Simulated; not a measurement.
# 33Al₂O₃–33CaO–33SiO₂ (mol %) glass: pair distribution functions

A 33Al₂O₃–33CaO–33SiO₂ (mol %) glass at 2.81 g/cm³. The cell comes from a melt at 4500 K, run with the pair potential of Pedone and co-workers (2006) and cooled to 300 K at 10 K/ps. After that cell and atoms were relaxed with PBE, which took the density from 2.95 to 2.81 g/cm³. g(r) compares the number of pairs at each distance with that of a uniform spread of atoms; distances are smeared by 0.07 Å. Other pairs aren't drawn.

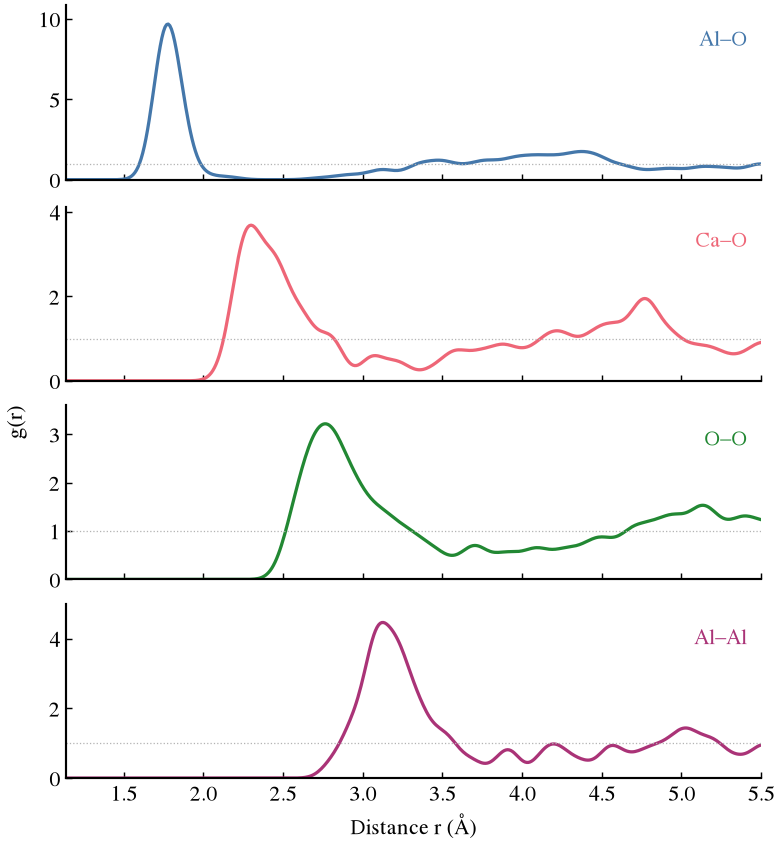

The Al–O bonds average 1.80 Å, with a spread of 0.08 Å, and no Al–O pair lies between 2.20 and 2.70 Å, so neighbours can be counted without a choice of cutoff: 4.14 for each Al atom on average. g(r) of Ca–O peaks at 2.3 Å. Counted to 3.0 Å, a Ca atom has 6.1 O neighbours on average, and 0.1 Å more makes that 6.5. Real glass of this kind has fewer aluminium atoms without exactly four oxygens; some of these come from the fast quench. The curves end at 5.5 Å, half the width of the periodic box.

Values given without a source come from calculations.

The run (cell relaxation, PBE, CaAl2SiO6, 110 atoms, k-mesh 1×1×1, cutoff 420 eV) took 2.8 min on 4 threads of Intel Xeon 6975P-C (Granite Rapids), shared host.
